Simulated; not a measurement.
# NaHf3: geometry relaxation (part 1 of 2)

The run: geometry relaxation of NaHf3 (Pm-3n, 8 atoms in the cell). Method and program: DFT PBE, scalar-relativistic, plane waves, PAW, no spin polarisation.

The structure was made by swapping elements on the sites of another compound; it need not be a known phase. It belongs to a series of runs on one base structure; here: A15 type (Pm-3n, No. 223).

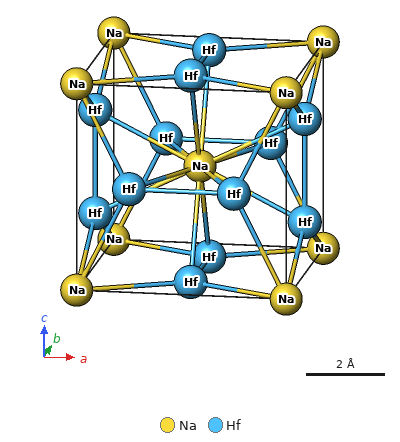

*The starting structure (ball-and-stick view of the cell of the calculation, seen slightly off an axis).*

Near neighbours in the crystal (not all of them lie inside the picture): Na has 12 Hf at 3.06 Å; Hf has 2 Hf at 2.74 Å and 4 Na at 3.06 Å.

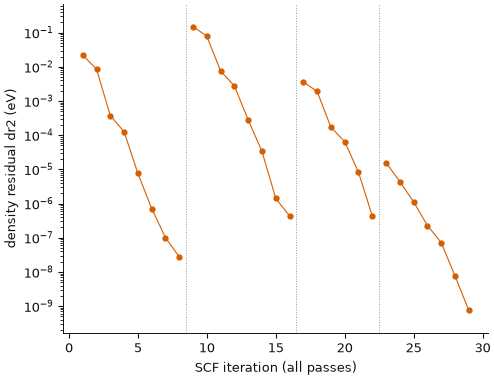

*Convergence of the self-consistent field: density residual dr2 against the SCF iteration. The dotted lines part the SCF passes of the relaxation: geometry steps, rejected trials and re-solves on a re-selected basis.*

The passes take 8, 8, 6 and 7 iterations.

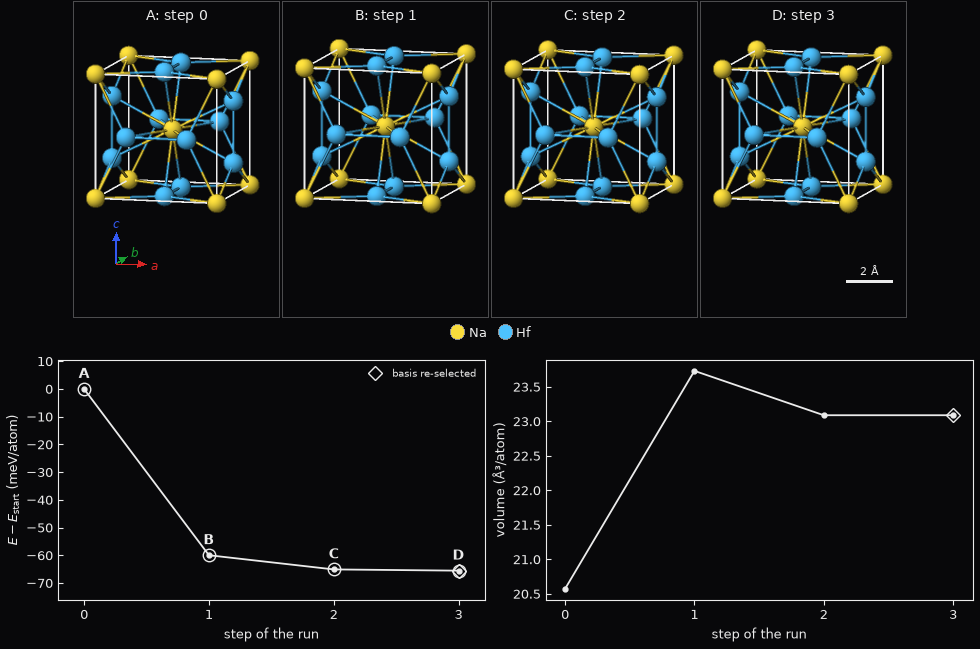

*Frames of the relaxation (ball-and-stick view of the cell of the calculation, seen slightly off an axis) above the curves, on which the letters mark them (the first geometry is step 0 here and step 1 in the log).*

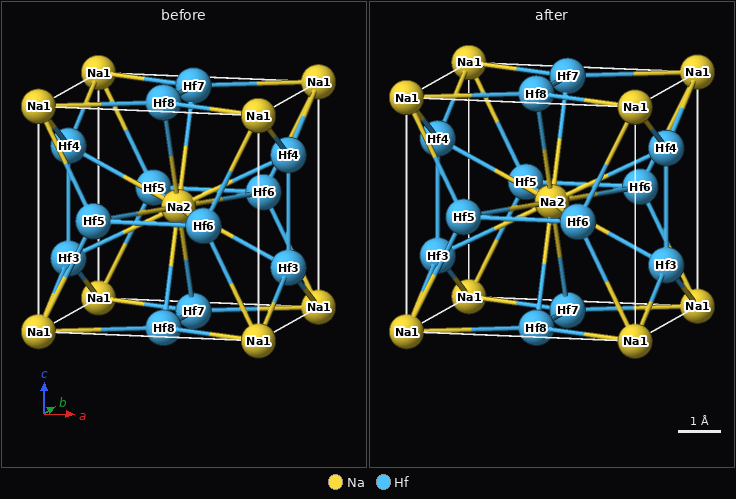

*Before (left) and after (right) the relaxation, at one scale (ball-and-stick view of the cell of the calculation, seen slightly off an axis).*

The atoms keep their places relative to the cell (all moves are under 0.005 Å). Cell: a = b = c 5.480 → 5.695 Å (+3.9 %). Volume +12.2 %. Among the contacts that change: Na1–Hf3 3.064 → 3.184 Å, Hf3–Hf4 2.740 → 2.848 Å. The space group stays Pm-3n (No. 223). The energy falls by 65.1 meV per atom in 2 geometry steps. All forces vanish by symmetry, so only the cell relaxes. Pressure: 9.57 GPa at the start and −0.34 GPa at the end. A last SCF at the same geometry on a re-selected plane-wave basis shifts the energy by −0.4 meV per atom. (Atoms are counted from 1 in the order of the input.)

The input and output of the run follow.

**Input file**
```yaml
crystal:
  lattice:
    - [5.4802721006, 0.0, 0.0]
    - [0.0, 5.4802721006, 0.0]
    - [0.0, 0.0, 5.4802721006]
  atoms:
    - { symbol: Na, position: [0.0, 0.0, 0.0] }
    - { symbol: Na, position: [0.5, 0.5, 0.5] }
    - { symbol: Hf, position: [0.0, 0.5, 0.25] }
    - { symbol: Hf, position: [0.0, 0.5, 0.75] }
    - { symbol: Hf, position: [0.25, 0.0, 0.5] }
    - { symbol: Hf, position: [0.75, 0.0, 0.5] }
    - { symbol: Hf, position: [0.5, 0.75, 0.0] }
    - { symbol: Hf, position: [0.5, 0.25, 0.0] }
basis:
  ecutwfc: 420
kpoints:
  mp_grid: { grid: [4, 4, 4] }
hamiltonian:
  xc: pbe
scf:
  occupations: { method: gaussian, width: 0.1 }
  lower_state_search: "off"
output:
  forces: true
  stress: true
  eigenvalues: true
relax:
  adjacent_minimum: "off"
  f_tol: 0.04
  max_steps: 70
  cell: { stress_tol: 0.4 }
```

Run as:
```bash
dft run input.yaml --threads 1 --pin off --max-ram 2560MiB --backend cpu --events-out ev --progress --plain --runs-dir out
```

**Output**
```
Engine: dft, aarch64-unknown-linux-gnu
Pseudopotentials: kind: paw
Pseudopotential: Na, paw, valence charge 9, recommended cutoff 420 eV (normal), Na.paw
Pseudopotential: Hf, paw, valence charge 26, recommended cutoff 420 eV (normal), Hf.paw
Functional definition: PBE
  parameter kappa = 0.804
  parameter beta = 0.06672455060314922
  exchange = pbe_x(kappa = kappa, mu = beta*pi^2/3)
  correlation = pbe_c(beta = beta)
Crystal: 8 atoms, lattice volume = 164.591 Å³
Basis set: ecut = 420 eV, 3191 PW (Γ), exchange–correlation on 80×80×80 points (8 copies of the dense FFT grid, shifted against one another)
Bands: 105, of which v1, the nominal top of the filled ones, is band 87 counted from 1 (86 counted from 0)
Symmetry: 48 space group operations
Space group: Pm-3n (ITA 223), of the structure as read, at distance tolerance 5.5e-5 Å
k-points: 10 of 64
Non-local potential: Na, projectors of the file, l = 0: 3, l = 1: 2, l = 2: 1
Non-local potential: Hf, projectors of the file, l = 0: 3, l = 1: 2, l = 2: 2, l = 3: 3
PAW form: soft (Blöchl's): semilocal exchange-correlation on the pseudo side does not see the compensation charge
PAW one-centre angular grid: Na, 110 points (default); XC on 64 Gauss nodes
PAW one-centre angular grid: Hf, 590 points (default); XC on 64 Gauss nodes
Initial density: superposition of atomic densities (neutral atoms: chi_scale 0, normalization atom), corrected by the library's trained network
Initial wavefunctions: pseudopotential atomic-orbital guess
Functional: x = pbe(κ = 0.804, μ = 0.2195149727645171), c = pbe(β = 0.06672455060314922)
SCF iter   1: F=—  HF=-97294.802185 eV  |F-HF|=—  |Δ(HF+E_count)|=         —  Δρ=4.16e-3  dr2=2.21e-2  ethr=1.77e-3  ⟨swp⟩=4.9  Hψ=3062  notcnv=0  defer=6
preconditioner: auto → Kerker (q_TF=auto, 2.754 Å⁻¹)  [metal: Δε(μ)=0.026 eV  Ē_g=17.668 eV  σ=0.100 eV  W_gap=0.14  n_scr=56 (ndim 8)  ℏωp=36.4 eV  f_vac=0.000  D(μ)=13.93/eV (n_scr^D=170)]
SCF iter   2: F=—  HF=-97294.799107 eV  |F-HF|=—  |Δ(HF+E_count)|=   3.08e-3  Δρ=2.52e-3  dr2=8.53e-3  ethr=1.27e-5  ⟨swp⟩=2.0  Hψ=1630  notcnv=0  defer=15
SCF iter   3: F=—  HF=-97294.798553 eV  |F-HF|=—  |Δ(HF+E_count)|=   5.53e-4  Δρ=5.24e-4  dr2=3.74e-4  ethr=4.90e-6  ⟨swp⟩=2.0  Hψ=1513  notcnv=0  defer=15
SCF iter   4: F=—  HF=-97294.798252 eV  |F-HF|=—  |Δ(HF+E_count)|=   3.02e-4  Δρ=3.20e-4  dr2=1.26e-4  ethr=2.15e-7  ⟨swp⟩=2.0  Hψ=1777  notcnv=0  defer=15
SCF iter   5: F=—  HF=-97294.798255 eV  |F-HF|=—  |Δ(HF+E_count)|=   3.80e-6  Δρ=7.48e-5  dr2=7.61e-6  ethr=7.24e-8  ⟨swp⟩=1.3  Hψ=964  notcnv=0  defer=15
SCF iter   6: F=—  HF=-97294.798162 eV  |F-HF|=—  |Δ(HF+E_count)|=   9.32e-5  Δρ=2.33e-5  dr2=7.14e-7  ethr=4.37e-9  ⟨swp⟩=2.0  Hψ=1785  notcnv=0  defer=15
SCF iter   7: F=—  HF=-97294.798162 eV  |F-HF|=—  |Δ(HF+E_count)|=   1.15e-7  Δρ=6.73e-6  dr2=1.01e-7  ethr=5.75e-11  ⟨swp⟩=9.5  Hψ=5096  notcnv=0
SCF iter   8: F=-97294.798162 eV  HF=-97294.798162 eV  |F-HF|=2.17e-8  |Δ(HF+E_count)|=   9.17e-8  Δρ=2.69e-6  dr2=2.76e-8  ethr=5.75e-11  ⟨swp⟩=4.8  Hψ=3801  notcnv=0
SCF 1 converged in 8 iterations: F = -97294.798162 eV  dr2 = 2.76e-8
  greatest PAW one-centre occupation: 1.000 electrons in one spin orbital (limit 2), on the Na atom at site 1 (counted from 0), in its partial waves of l = 0
relax step   1: F+E_penalty+E_count = -97294.79816225 eV  Δ(F+E_penalty+E_count) = +0.000e0 eV  max|allowed force component| = 4.055e-17 eV/Å  Δτ_max = 0.0000 Å  P = +9.568 GPa  Ω = 164.591 Å³  (8 SCF iters, dr2 threshold 1.00e-7 eV, accepted)
Crystal: 8 atoms, lattice volume = 189.855 Å³
Basis set: ecut = 420 eV, 3743 PW (Γ), exchange–correlation on 80×80×80 points (8 copies of the dense FFT grid, shifted against one another)
Initial density: handed on by an earlier stage of this run
Initial wavefunctions: those handed on with the density
iter 1 solved again at ethr=8.78e-5 eV; its pass at ethr=3.10e-3 eV (dr2=1.53e-1 eV) is discarded
SCF iter   1: F=—  HF=-97295.327790 eV  |F-HF|=—  |Δ(HF+E_count)|=         —  Δρ=6.17e-3  dr2=1.51e-1  ethr=8.78e-5  ⟨swp⟩=2.1  Hψ=5426  notcnv=0
preconditioner: auto → Kerker (q_TF=auto, 2.689 Å⁻¹)  [metal: Δε(μ)=0.025 eV  Ē_g=17.651 eV  σ=0.100 eV  W_gap=0.14  n_scr=80 (ndim 8)  ℏωp=33.9 eV  f_vac=0.000  D(μ)=19.98/eV (n_scr^D=250)]
SCF iter   2: F=—  HF=-97295.303074 eV  |F-HF|=—  |Δ(HF+E_count)|=   2.47e-2  Δρ=3.97e-3  dr2=7.88e-2  ethr=8.70e-5  ⟨swp⟩=1.0  Hψ=1050  notcnv=0
SCF iter   3: F=—  HF=-97295.282180 eV  |F-HF|=—  |Δ(HF+E_count)|=   2.09e-2  Δρ=1.21e-3  dr2=7.56e-3  ethr=4.53e-5  ⟨swp⟩=2.6  Hψ=1638  notcnv=0
SCF iter   4: F=—  HF=-97295.278692 eV  |F-HF|=—  |Δ(HF+E_count)|=   3.49e-3  Δρ=1.02e-3  dr2=2.74e-3  ethr=4.35e-6  ⟨swp⟩=2.3  Hψ=1964  notcnv=0
SCF iter   5: F=—  HF=-97295.277515 eV  |F-HF|=—  |Δ(HF+E_count)|=   1.18e-3  Δρ=3.26e-4  dr2=2.80e-4  ethr=1.57e-6  ⟨swp⟩=2.0  Hψ=1865  notcnv=0
SCF iter   6: F=—  HF=-97295.277727 eV  |F-HF|=—  |Δ(HF+E_count)|=   2.12e-4  Δρ=1.31e-4  dr2=3.36e-5  ethr=1.61e-7  ⟨swp⟩=2.0  Hψ=1711  notcnv=0
SCF iter   7: F=—  HF=-97295.277713 eV  |F-HF|=—  |Δ(HF+E_count)|=   1.33e-5  Δρ=3.22e-5  dr2=1.41e-6  ethr=1.93e-8  ⟨swp⟩=2.0  Hψ=1865  notcnv=0
SCF iter   8: F=-97295.277714 eV  HF=-97295.277714 eV  |F-HF|=1.78e-7  |Δ(HF+E_count)|=   2.45e-7  Δρ=1.89e-5  dr2=4.37e-7  ethr=4.60e-10  ⟨swp⟩=6.9  Hψ=4608  notcnv=0
SCF 2 converged in 8 iterations: F = -97295.277714 eV  dr2 = 4.37e-7
relax step   2: F+E_penalty+E_count = -97295.27771351 eV  Δ(F+E_penalty+E_count) = -4.796e-1 eV  max|allowed force component| = 4.279e-17 eV/Å  Δτ_max = 0.0000 Å  P = -2.121 GPa  Ω = 189.855 Å³  energy of the carried Pulay correction = -5.246e-3 eV  (8 SCF iters, dr2 threshold 8.00e-7 eV, accepted)
Crystal: 8 atoms, lattice volume = 184.713 Å³
Basis set: ecut = 420 eV, 3695 PW (Γ), exchange–correlation on 80×80×80 points (8 copies of the dense FFT grid, shifted against one another)
iter 1 solved again at ethr=2.10e-6 eV; its pass at ethr=3.10e-3 eV (dr2=3.66e-3 eV) is discarded
SCF iter   1: F=—  HF=-97295.319682 eV  |F-HF|=—  |Δ(HF+E_count)|=         —  Δρ=1.06e-3  dr2=3.62e-3  ethr=2.10e-6  ⟨swp⟩=2.3  Hψ=4934  notcnv=0
preconditioner: auto → Kerker (q_TF=auto, 2.701 Å⁻¹)  [metal: Δε(μ)=0.019 eV  Ē_g=17.593 eV  σ=0.100 eV  W_gap=0.10  n_scr=56 (ndim 8)  ℏωp=34.3 eV  f_vac=0.000  D(μ)=18.85/eV (n_scr^D=250)]
SCF iter   2: F=—  HF=-97295.319077 eV  |F-HF|=—  |Δ(HF+E_count)|=   6.05e-4  Δρ=6.72e-4  dr2=1.91e-3  ethr=2.08e-6  ⟨swp⟩=1.0  Hψ=1050  notcnv=0
SCF iter   3: F=—  HF=-97295.318562 eV  |F-HF|=—  |Δ(HF+E_count)|=   5.15e-4  Δρ=1.93e-4  dr2=1.71e-4  ethr=1.10e-6  ⟨swp⟩=3.0  Hψ=1993  notcnv=0
SCF iter   4: F=—  HF=-97295.318682 eV  |F-HF|=—  |Δ(HF+E_count)|=   1.21e-4  Δρ=1.55e-4  dr2=6.50e-5  ethr=9.84e-8  ⟨swp⟩=2.3  Hψ=1844  notcnv=0
SCF iter   5: F=—  HF=-97295.318656 eV  |F-HF|=—  |Δ(HF+E_count)|=   2.66e-5  Δρ=5.04e-5  dr2=8.24e-6  ethr=3.73e-8  ⟨swp⟩=2.0  Hψ=1902  notcnv=0
SCF iter   6: F=-97295.318653 eV  HF=-97295.318654 eV  |F-HF|=6.38e-7  |Δ(HF+E_count)|=   2.03e-6  Δρ=1.54e-5  dr2=4.33e-7  ethr=4.60e-10  ⟨swp⟩=5.9  Hψ=5407  notcnv=0
SCF 3 converged in 6 iterations: F = -97295.318653 eV  dr2 = 4.33e-7
relax step   3: F+E_penalty+E_count = -97295.31865314 eV  Δ(F+E_penalty+E_count) = -4.094e-2 eV  max|allowed force component| = 5.609e-17 eV/Å  Δτ_max = 0.0000 Å  P = -0.330 GPa  Ω = 184.713 Å³  energy of the carried Pulay correction = -4.239e-3 eV  (6 SCF iters, dr2 threshold 8.00e-7 eV, accepted)
Initial wavefunctions: pseudopotential atomic-orbital guess (no wavefunctions were taken with the density)
iter 1 solved again at ethr=1.22e-8 eV; its pass at ethr=3.10e-3 eV (dr2=2.13e-5 eV) is discarded
SCF iter   1: F=—  HF=-97295.320807 eV  |F-HF|=—  |Δ(HF+E_count)|=         —  Δρ=4.23e-4  dr2=1.58e-5  ethr=1.22e-8  ⟨swp⟩=3.6  Hψ=6357  notcnv=0
preconditioner: auto → Kerker (q_TF=auto, 2.701 Å⁻¹)  [metal: Δε(μ)=0.011 eV  Ē_g=17.602 eV  σ=0.100 eV  W_gap=0.06  n_scr=56 (ndim 8)  ℏωp=34.3 eV  f_vac=0.000  D(μ)=18.98/eV (n_scr^D=250)]
SCF iter   2: F=—  HF=-97295.321891 eV  |F-HF|=—  |Δ(HF+E_count)|=   1.08e-3  Δρ=2.16e-4  dr2=4.39e-6  ethr=9.06e-9  ⟨swp⟩=2.0  Hψ=1933  notcnv=0
SCF iter   3: F=—  HF=-97295.322136 eV  |F-HF|=—  |Δ(HF+E_count)|=   2.46e-4  Δρ=1.14e-4  dr2=1.12e-6  ethr=2.52e-9  ⟨swp⟩=2.0  Hψ=1869  notcnv=0
SCF iter   4: F=—  HF=-97295.322226 eV  |F-HF|=—  |Δ(HF+E_count)|=   8.95e-5  Δρ=1.17e-5  dr2=2.28e-7  ethr=6.43e-10  ⟨swp⟩=2.0  Hψ=1885  notcnv=0
SCF iter   5: F=—  HF=-97295.322226 eV  |F-HF|=—  |Δ(HF+E_count)|=   2.48e-7  Δρ=5.09e-6  dr2=7.25e-8  ethr=1.31e-10  ⟨swp⟩=2.0  Hψ=1294  notcnv=0
SCF iter   6: F=—  HF=-97295.322226 eV  |F-HF|=—  |Δ(HF+E_count)|=   4.74e-9  Δρ=1.26e-6  dr2=7.67e-9  ethr=4.17e-11  ⟨swp⟩=2.0  Hψ=1862  notcnv=0
SCF iter   7: F=-97295.322226 eV  HF=-97295.322226 eV  |F-HF|=4.07e-10  |Δ(HF+E_count)|=  4.37e-10  Δρ=4.97e-7  dr2=7.53e-10  ethr=2.94e-12  ⟨swp⟩=4.5  Hψ=3715  notcnv=0
SCF 4 converged in 7 iterations: F = -97295.322226 eV  dr2 = 7.53e-10
```

Run time: the PBE cell relaxation behind this (8 atoms in its input) needed 59 s of wall time on one thread of Arm Neoverse V2, with a peak memory of 0.5 GiB. The host was shared with other jobs. The program was a development build.
